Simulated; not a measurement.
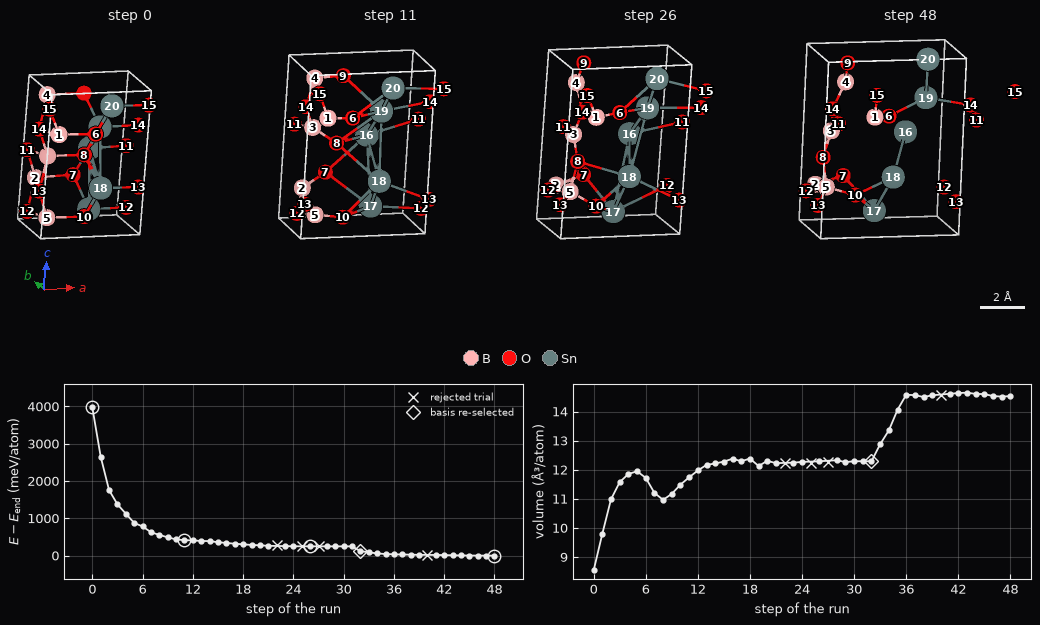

Frames of a relaxation of crystalline SnBO2 (a generated structure, set up in P1) (coarse preliminary run), marked on the history of the run. Style: ball-and-stick. Shown: the cell of the calculation (origin shifted), slightly off an axis.

Case: elements placed on the wurtzite lattice at random.

The calculation used DFT PBE, scalar-relativistic, plane waves, PAW.

Input
```yaml
crystal:
  lattice:
    - [0.0, 0.0, 4.6956915]
    - [0.0, 5.02047914, 0.0]
    - [-7.2464375, -2.51023957, 0.0]
  atoms:
    - { symbol: B, position: [0.002503468, 0.733464911, 0.8048366798] }
    - { symbol: B, position: [0.9964311008, 0.5312650913, 0.3967041726] }
    - { symbol: B, position: [0.0039519107, 0.1341497187, 0.6013941353] }
    - { symbol: B, position: [0.997723091, 0.3261901721, 0.0012136319] }
    - { symbol: B, position: [0.9940910111, 0.9271330257, 0.2010487646] }
    - { symbol: O, position: [0.3722216037, 0.7340875019, 0.7978462449] }
    - { symbol: O, position: [0.3801346275, 0.5383309445, 0.4053938241] }
    - { symbol: O, position: [0.3743839358, 0.1259508489, 0.5996364589] }
    - { symbol: O, position: [0.3716924462, 0.3337222528, 0.9997923194] }
    - { symbol: O, position: [0.3749359736, 0.9352733764, 0.1962116823] }
    - { symbol: O, position: [0.8762561376, 0.4694160656, 0.601550721] }
    - { symbol: O, position: [0.8744621694, 0.2657727197, 0.20078813] }
    - { symbol: O, position: [0.8796970623, 0.8627508819, 0.3976003906] }
    - { symbol: O, position: [0.8822217425, 0.0697766828, 0.7999951773] }
    - { symbol: O, position: [0.8697651078, 0.660033719, 0.9950144086] }
    - { symbol: Sn, position: [0.5056126173, 0.4644832138, 0.595619588] }
    - { symbol: Sn, position: [0.4962114318, 0.2643270193, 0.2002179723] }
    - { symbol: Sn, position: [0.5003099384, 0.8656019924, 0.4002618912] }
    - { symbol: Sn, position: [0.4931715513, 0.0619683953, 0.798336654] }
    - { symbol: Sn, position: [0.4983285877, 0.6690372589, 0.9994666734] }
  symmetry: { detect: false }
basis:
  ecutwfc: 420
kpoints:
  mp_grid: { grid: [3, 3, 2], shift: [0.0, 0.0, 0.5] }
hamiltonian:
  xc: pbe
scf:
  occupations: { method: gaussian, width: 0.1 }
  lower_state_search: "off"
output:
  forces: true
  stress: true
  eigenvalues: true
relax:
  adjacent_minimum: "off"
  f_tol: 0.04
  max_steps: 50
  cell: { stress_tol: 0.3 }
```

Run as
```bash
dft run input.yaml --threads 4 --pin off --max-ram 9216MiB --backend cpu --events-out ev --progress --plain --runs-dir out
```

Describe the path.

Answer. The relaxation stopped without meeting its thresholds, so the last structure isn't shown to be converged. The atom that moves furthest relative to the cell is O8 (2.92 Å roughly along [−3 0 −1]). By element the largest moves are O 2.92 Å, B 1.56 Å, Sn 1.15 Å. The drawn cell changes as follows: a 4.696 → 6.552 Å (+39.5 %), b 5.020 → 5.057 Å (+0.7 %), c 7.669 → 9.189 Å (+19.8 %), α 109.1° → 107.2°, β 90.0° → 92.3°, γ 90.0° → 88.4°; the volume changes by +70.1 %. Near-neighbour distances that change, for instance: O8–Sn19 1.748 → 5.533 Å, O8–Sn16 1.818 → 4.642 Å, O15–Sn20 1.745 → 4.424 Å, B5–O15 1.802 → 4.403 Å. New bonds form, among them: B5–O8 (3.40 → 1.50 Å), O13–Sn20 (3.40 → 2.28 Å). Bonds break, among them: B1–O14 (1.79 → 3.07 Å), B2–O11 (1.79 → 3.29 Å), B3–O13 (1.80 → 3.69 Å), B4–O12 (1.75 → 4.07 Å). Bond angles that change, for instance: O6–Sn19–O14 110.1° → 149.7°, B1–O6–Sn19 109.7° → 146.5°, Sn17–Sn20–Sn19 179.1° → 146.1°. The space group stays P1 (No. 1). The energy falls by 3974 meV per atom in 43 accepted moves (48 points after the start). The largest force component goes from 13 to 0.2 eV/Å. The pressure goes from 162.96 to −0.10 GPa. The line search rejected the trial steps at points 22, 25, 27, 40 of the run. The SCF was repeated once at an unchanged geometry on a basis and grid sized afresh for the cell, which shifted the energy by 127 meV per atom at most. The run took 7.8 min on 4 threads of Intel(R) Xeon(R) Platinum 8259CL CPU @ 2.50GHz (Skylake/Cascade Lake) (shared host), peak memory 0.86 GiB. From step 0 to 11: O atoms move most (1.03 Å), volume +37.4 %, energy −3559 meV per atom. From step 11 to 26: O12 moves most (1.37 Å), volume +4.7 %, energy −166 meV per atom. From step 26 to 48: O15 moves most (1.45 Å), volume +18.2 %, energy −249 meV per atom.

```tsv
step	E − E(0), meV/atom	largest force component, eV/Å	pressure, GPa	volume, Å³/atom	note
0	0.00	13.1532	162.96	8.542	
1	-1321.28	9.1957	78.11	9.799	
2	-2218.08	7.2888	21.44	10.986	
3	-2598.05	5.6608	-2.03	11.573	
4	-2850.40	5.0957	-12.82	11.854	
5	-3097.19	4.3214	-14.07	11.947	
6	-3191.62	3.4940	-12.01	11.722	
7	-3345.86	2.6240	-0.82	11.206	
8	-3419.51	1.9862	5.47	10.966	
9	-3482.74	1.8638	4.60	11.172	
10	-3539.13	1.0290	4.72	11.488	
12	-3566.23	0.8147	0.82	11.975	
14	-3584.42	1.1046	0.43	12.216	
16	-3633.64	0.9820	0.10	12.378	
18	-3671.45	0.7282	-1.49	12.383	
20	-3697.46	0.8873	-1.38	12.306	
22	-3689.19	5.9812	0.40	12.220	rejected
24	-3723.38	0.6241	-0.18	12.269	
26	-3724.96	0.2072	0.06	12.291	
28	-3725.20	0.1495	-0.35	12.327	
30	-3725.59	0.0489	-0.03	12.292	
32	-3852.39	0.1862	9.98	12.292	same geometry, new basis
34	-3915.07	0.9821	3.26	13.352	
36	-3939.77	0.5092	-0.91	14.575	
38	-3948.44	0.5494	0.00	14.497	
40	-3952.88	1.4424	0.99	14.550	rejected
42	-3959.98	0.2472	-0.01	14.634	
44	-3969.77	0.6235	-0.83	14.605	
46	-3973.12	0.4078	0.36	14.531	
48	-3973.93	0.2046	-0.10	14.529
```
